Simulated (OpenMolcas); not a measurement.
## Run report: Al2H4 (charge −1), geometry relaxation (part 3 of 4)

Continued. System: Al2H4, charge −1, multiplicity 2. Method: HF/ANO-XS-MB, UHF, BSS, PCM solvent chlorobenzene (OpenMolcas 26.06). The run did not end well. The geometry comes from this level: GFN2-xTB. The run did not end well; see the last part.

Geometry of the input (Å):
```
Al -0.8541  -0.9475  0.0105
Al 0.4499  1.1689  0.2433
H  -2.1960  -1.7681  0.2746
H  0.3663  -1.6390  -0.7642
H  1.6916  0.5121  -0.5277
H  0.5423  2.6737  0.7635
```

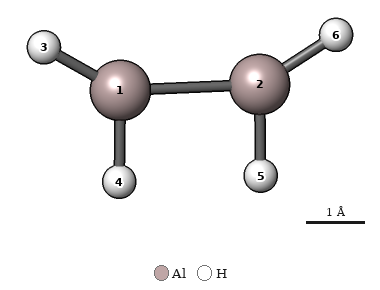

**Figure 1.** The input geometry (ball-and-stick view, seen at a tilt; atoms are numbered from 1 in the order of the input). Sticks mark near contacts.

What the program printed, continued:
```
--- Start Module: seward ---
 ###############################################################################
 ###    WARNING:  EXPERT option is ON!                                       ###
 ###############################################################################
--- Stop Module: seward /rc=_RC_ALL_IS_WELL_ ---

--- Start Module: scf ---
--- Stop Module: scf /rc=_RC_ALL_IS_WELL_ ---
--- Module scf spent 2 seconds ---

--- Start Module: slapaf ---
--- Stop Module: slapaf /rc=_RC_INVOKED_OTHER_MODULE_ ---

--- Start Module: alaska ---
--- Stop Module: alaska /rc=_RC_ALL_IS_WELL_ ---

--- Start Module: slapaf ---

**********************************************************************************************************************
*                                    Energy Statistics for Geometry Optimization                                     *
**********************************************************************************************************************
                       Energy     Grad      Grad              Step                 Estimated   Geom       Hessian
Iter      Energy       Change     Norm      Max    Element    Max     Element     Final Energy Update Update   Index
  1   -487.24132807  0.00000000 0.927416  0.728914 nrc006   0.141051* nrc006     -487.35605671 RS-RFO  None      0
  2   -487.63046548 -0.38913741 2.466055  2.032121 nrc011   0.101887* nrc011     -487.85387021 RS-RFO  BFGS      0(1)
  3   -488.68753761 -1.0570721310.761424  9.538238 nrc011   0.077611* nrc011     -489.37882157 RS-RFO  BFGS      0(2)

       +----------------------------------+----------------------------------+
       +    Cartesian Displacements       +    Gradient in internals         +
       +  Value      Threshold Converged? +  Value      Threshold Converged? +
 +-----+----------------------------------+----------------------------------+
 + RMS + 6.7409E-02  1.2000E-03     No    + 3.1066E+00  3.0000E-04     No    +
 +-----+----------------------------------+----------------------------------+
 + Max + 1.1186E-01  1.8000E-03     No    + 9.5382E+00  4.5000E-04     No    +
 +-----+----------------------------------+----------------------------------+

 Convergence not reached yet!

*****************************************************************************************************************
*****************************************************************************************************************

++ Geometry section

********************************************************************************
  Geometrical information of the new structure
********************************************************************************

 *********************************************************
 * Nuclear coordinates for the next iteration / bohr     *
 *********************************************************
  ATOM              X               Y               Z
  AL1             -1.585301       -1.807268       -0.021464
  AL2              0.955966        2.107585        0.509426
  H3              -4.375358       -3.088005        0.551190
  H4               0.890827       -3.230814       -1.315116
  H5               3.405078        1.004911       -1.334499
  H6               0.708770        5.013609        1.610464

 *********************************************************
 * Nuclear coordinates for the next iteration / angstrom *
 *********************************************************
  ATOM              X               Y               Z
  AL1             -0.838905       -0.956365       -0.011358
  AL2              0.505875        1.115286        0.269577
  H3              -2.315340       -1.634102        0.291677
  H4               0.471405       -1.709673       -0.695930
  H5               1.801889        0.531776       -0.706187
  H6               0.375065        2.653088        0.852221

--
--- Stop Module: slapaf /rc=_RC_CONTINUE_LOOP_ ---

>>> END DO

--- Start Module: seward ---
 ###############################################################################
 ###    WARNING:  EXPERT option is ON!                                       ###
 ###############################################################################
--- Stop Module: seward /rc=_RC_ALL_IS_WELL_ ---

--- Start Module: scf ---
--- Stop Module: scf /rc=_RC_ALL_IS_WELL_ ---
--- Module scf spent 4 seconds ---

--- Start Module: slapaf ---
--- Stop Module: slapaf /rc=_RC_INVOKED_OTHER_MODULE_ ---

--- Start Module: alaska ---
--- Stop Module: alaska /rc=_RC_ALL_IS_WELL_ ---

--- Start Module: slapaf ---

**********************************************************************************************************************
*                                    Energy Statistics for Geometry Optimization                                     *
**********************************************************************************************************************
                       Energy     Grad      Grad              Step                 Estimated   Geom       Hessian
Iter      Energy       Change     Norm      Max    Element    Max     Element     Final Energy Update Update   Index
  1   -487.24132807  0.00000000 0.927416  0.728914 nrc006   0.141051* nrc006     -487.35605671 RS-RFO  None      0
  2   -487.63046548 -0.38913741 2.466055  2.032121 nrc011   0.101887* nrc011     -487.85387021 RS-RFO  BFGS      0(1)
  3   -488.68753761 -1.0570721310.761424  9.538238 nrc011   0.077611* nrc011     -489.37882157 RS-RFO  BFGS      0(2)
  4   -492.58824174 -3.9007041365.177995 46.698028 nrc006   0.046954* nrc006     -495.38549713 RS-RFO  BFGS      0(3)

       +----------------------------------+----------------------------------+
       +    Cartesian Displacements       +    Gradient in internals         +
       +  Value      Threshold Converged? +  Value      Threshold Converged? +
 +-----+----------------------------------+----------------------------------+
 + RMS + 4.8435E-02  1.2000E-03     No    + 1.8815E+01  3.0000E-04     No    +
 +-----+----------------------------------+----------------------------------+
 + Max + 8.1498E-02  1.8000E-03     No    + 4.6698E+01  4.5000E-04     No    +
 +-----+----------------------------------+----------------------------------+

 Convergence not reached yet!

*****************************************************************************************************************
*****************************************************************************************************************

++ Geometry section

********************************************************************************
  Geometrical information of the new structure
********************************************************************************

 *********************************************************
 * Nuclear coordinates for the next iteration / bohr     *
 *********************************************************
  ATOM              X               Y               Z
  AL1             -1.593557       -1.794360       -0.025307
  AL2              0.980049        2.097004        0.511690
  H3              -4.390418       -3.072321        0.547758
  H4               0.897640       -3.223775       -1.273008
  H5               3.448374        1.000401       -1.403985
  H6               0.657893        4.993070        1.642851

 *********************************************************
 * Nuclear coordinates for the next iteration / angstrom *
 *********************************************************
  ATOM              X               Y               Z
  AL1             -0.843274       -0.949534       -0.013392
  AL2              0.518620        1.109687        0.270775
  H3              -2.323309       -1.625802        0.289861
  H4               0.475011       -1.705948       -0.673647
  H5               1.824801        0.529389       -0.742957
  H6               0.348142        2.642219        0.869359

--
--- Stop Module: slapaf /rc=_RC_CONTINUE_LOOP_ ---

>>> END DO

--- Start Module: seward ---
 ###############################################################################
 ###    WARNING:  EXPERT option is ON!                                       ###
 ###############################################################################
--- Stop Module: seward /rc=_RC_ALL_IS_WELL_ ---

--- Start Module: scf ---
--- Stop Module: scf /rc=_RC_ALL_IS_WELL_ ---
--- Module scf spent 1 second ---

--- Start Module: slapaf ---
--- Stop Module: slapaf /rc=_RC_INVOKED_OTHER_MODULE_ ---

--- Start Module: alaska ---
--- Stop Module: alaska /rc=_RC_ALL_IS_WELL_ ---

--- Start Module: slapaf ---

**********************************************************************************************************************
*                                    Energy Statistics for Geometry Optimization                                     *
**********************************************************************************************************************
                       Energy     Grad      Grad              Step                 Estimated   Geom       Hessian
Iter      Energy       Change     Norm      Max    Element    Max     Element     Final Energy Update Update   Index
  1   -487.24132807  0.00000000 0.927416  0.728914 nrc006   0.141051* nrc006     -487.35605671 RS-RFO  None      0
  2   -487.63046548 -0.38913741 2.466055  2.032121 nrc011   0.101887* nrc011     -487.85387021 RS-RFO  BFGS      0(1)
  3   -488.68753761 -1.0570721310.761424  9.538238 nrc011   0.077611* nrc011     -489.37882157 RS-RFO  BFGS      0(2)
  4   -492.58824174 -3.9007041365.177995 46.698028 nrc006   0.046954* nrc006     -495.38549713 RS-RFO  BFGS      0(3)
  5   -503.43316305-10.84492131********* ********* nrc006   0.039146* nrc006     -514.48045156 RS-RFO  BFGS      0(3)

       +----------------------------------+----------------------------------+
       +    Cartesian Displacements       +    Gradient in internals         +
       +  Value      Threshold Converged? +  Value      Threshold Converged? +
 +-----+----------------------------------+----------------------------------+
 + RMS + 4.0213E-02  1.2000E-03     No    + 9.0786E+01  3.0000E-04     No    +
 +-----+----------------------------------+----------------------------------+
 + Max + 6.6986E-02  1.8000E-03     No    + 2.4026E+02  4.5000E-04     No    +
 +-----+----------------------------------+----------------------------------+

 Convergence not reached yet!

*****************************************************************************************************************
*****************************************************************************************************************

++ Geometry section

********************************************************************************
  Geometrical information of the new structure
********************************************************************************

 *********************************************************
 * Nuclear coordinates for the next iteration / bohr     *
 *********************************************************
  ATOM              X               Y               Z
  AL1             -1.594964       -1.779481       -0.017112
  AL2              0.996484        2.092593        0.512645
  H3              -4.395784       -3.061673        0.535824
  H4               0.912091       -3.188605       -1.246466
  H5               3.471439        0.952150       -1.442824
  H6               0.610715        4.985035        1.657932

 *********************************************************
 * Nuclear coordinates for the next iteration / angstrom *
 *********************************************************
  ATOM              X               Y               Z
  AL1             -0.844018       -0.941661       -0.009055
  AL2              0.527317        1.107353        0.271280
  H3              -2.326149       -1.620168        0.283546
  H4               0.482658       -1.687337       -0.659601
  H5               1.837007        0.503856       -0.763510
  H6               0.323176        2.637967        0.877340

--
--- Stop Module: slapaf /rc=_RC_CONTINUE_LOOP_ ---

>>> END DO

--- Start Module: seward ---
 ###############################################################################
 ###    WARNING:  EXPERT option is ON!                                       ###
 ###############################################################################
--- Stop Module: seward /rc=_RC_ALL_IS_WELL_ ---

--- Start Module: scf ---
--- Stop Module: scf /rc=_RC_ALL_IS_WELL_ ---
--- Module scf spent 2 seconds ---

--- Start Module: slapaf ---
--- Stop Module: slapaf /rc=_RC_INVOKED_OTHER_MODULE_ ---

--- Start Module: alaska ---
--- Stop Module: alaska /rc=_RC_ALL_IS_WELL_ ---

--- Start Module: slapaf ---

**********************************************************************************************************************
*                                    Energy Statistics for Geometry Optimization                                     *
**********************************************************************************************************************
                       Energy     Grad      Grad              Step                 Estimated   Geom       Hessian
Iter      Energy       Change     Norm      Max    Element    Max     Element     Final Energy Update Update   Index
  1   -487.24132807  0.00000000 0.927416  0.728914 nrc006   0.141051* nrc006     -487.35605671 RS-RFO  None      0
  2   -487.63046548 -0.38913741 2.466055  2.032121 nrc011   0.101887* nrc011     -487.85387021 RS-RFO  BFGS      0(1)
  3   -488.68753761 -1.0570721310.761424  9.538238 nrc011   0.077611* nrc011     -489.37882157 RS-RFO  BFGS      0(2)
  4   -492.58824174 -3.9007041365.177995 46.698028 nrc006   0.046954* nrc006     -495.38549713 RS-RFO  BFGS      0(3)
  5   -503.43316305-10.84492131********* ********* nrc006   0.039146* nrc006     -514.48045156 RS-RFO  BFGS      0(3)
  6   -553.21912844-49.78596539********* ********* nrc002   0.029885* nrc006     -675.87789112 RS-RFO  BFGS      0(3)

       +----------------------------------+----------------------------------+
       +    Cartesian Displacements       +    Gradient in internals         +
       +  Value      Threshold Converged? +  Value      Threshold Converged? +
 +-----+----------------------------------+----------------------------------+
 + RMS + 6.1170E-02  1.2000E-03     No    + 7.2815E+02  3.0000E-04     No    +
 +-----+----------------------------------+----------------------------------+
 + Max + 1.1803E-01  1.8000E-03     No    + 1.9048E+03  4.5000E-04     No    +
 +-----+----------------------------------+----------------------------------+

 Convergence not reached yet!
 The predicted energy change is too large:   -122.65876267845586
 This can't be right!
 This job will be terminated.

*****************************************************************************************************************
*****************************************************************************************************************

++ Geometry section

********************************************************************************
  Geometrical information of the final structure
********************************************************************************

  NOTE: on convergence the final predicted structure will be printed here.
  This is not identical to the structure printed in the head of the output.

 *********************************************************
 * Nuclear coordinates of the final structure / bohr     *
 *********************************************************
  ATOM              X               Y               Z
  AL1             -1.609695       -1.783262       -0.017867
  AL2              1.021333        2.081684        0.494044
  H3              -4.405427       -3.059904        0.593782
  H4               0.867040       -3.211322       -1.275141
  H5               3.549774        1.030385       -1.501199
  H6               0.576956        4.942438        1.706381

 *********************************************************
 * Nuclear coordinates of the final structure / angstrom *
 *********************************************************
  ATOM              X               Y               Z
  AL1             -0.851814       -0.943662       -0.009455
  AL2              0.540466        1.101580        0.261437
  H3              -2.331252       -1.619231        0.314216
  H4               0.458818       -1.699359       -0.674775
  H5               1.878460        0.545256       -0.794400
  H6               0.305312        2.615426        0.902978

                    ***************************************
                    *    InterNuclear Distances / bohr    *
                    ***************************************

               1 AL1           2 AL2           3 H3            4 H4            5 H5
    1 AL1      0.000000
    2 AL2      4.703421        0.000000
    3 H3       3.133696        7.476336        0.000000
    4 H4       3.123189        5.582986        5.595955        0.000000
    5 H5       6.061105        3.388103        9.187200        5.023967        0.000000
    6 H6       7.279389        3.138653        9.492075        8.686623        5.867741

               6 H6
    6 H6       0.000000

                    *******************************************
                    *    InterNuclear Distances / angstrom    *
                    *******************************************

               1 AL1           2 AL2           3 H3            4 H4            5 H5
    1 AL1      0.000000
    2 AL2      2.488943        0.000000
    3 H3       1.658280        3.956307        0.000000
    4 H4       1.652720        2.954389        2.961252        0.000000
    5 H5       3.207399        1.792907        4.861657        2.658569        0.000000
    6 H6       3.852087        1.660904        5.022990        4.596763        3.105075

               6 H6
    6 H6       0.000000
--
--- Stop Module: slapaf /rc=_RC_NOT_CONVERGED_ ---

.#######################.
.# Convergence problem #.
.#######################.

    Timing: Wall=21.36 User=19.18 System=2.11
```

Timing: the OpenMolcas run behind this (6 atoms in its input) lasted 22 s of wall time on one thread of Intel Xeon Platinum 8375C (Ice Lake). The command was `pymolcas job.inp > job.log`. The host was shared with other jobs.
